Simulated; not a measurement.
System: RbGdSe$_{2}$, space group R-3m (No. 166), 4 atoms in the cell, NaFeO2 type.

Space group R-3m:H (No. 166). a = 4.249 Å, b = 4.249 Å, c = 23.675 Å, α = 90.00°, β = 90.00°, γ = 120.00°
```json
{"atom": "Rb", "site": "3b", "symmetry": "-3m", "x": "0.6667", "y": "0.3333", "z": "0.8333"}
{"atom": "Gd", "site": "3a", "symmetry": "-3m", "x": "0.0000", "y": "0.0000", "z": "0.0000"}
{"atom": "Se", "site": "6c", "symmetry": "3m", "x": "0.3333", "y": "0.6667", "z": "0.9337"}
```

Method: DFT r2SCAN, scalar-relativistic, plane waves, PAW, no spin polarisation, 4×4×4 k mesh, 500 eV cutoff.

Predict the main features of the density of states.

It is a metal. The density of states at the Fermi level isn't well fixed here: it changes fast, and within 0.3 eV it runs from 0.5 to 26 per eV and cell. Over the range shown, the centre of the Gd 4f weight lies 0.5 eV above the Fermi level, and about 55 % of the shell is filled. The tallest peak in the window is at 1.7 eV; by projected weight it is Gd 4f almost alone.

The open f shell carries no moment in this run, so this isn't likely the ground state. Spin-orbit coupling is left out, which matters for Gd. The k mesh is coarse, so the curve is spiky and fine features aren't converged.

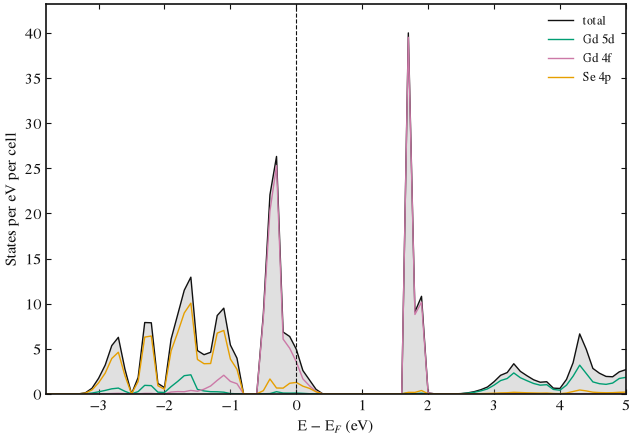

Density of states. Energies are counted from the Fermi level. The partial curves are projected on Löwdin-orthogonalised atomic shells.

Run time: the r2SCAN single point behind this (4 atoms in its input) needed 7.6 s (wall time) on 4 threads of AMD EPYC 7B13 (Zen 3), with a peak memory of 0.74 GiB. Launch command: `dft run input.yaml --threads 4 --pin off --max-ram 6144MiB --backend cpu --events-out ev --progress --plain --runs-dir out`. The host was shared, and the program was a development build.
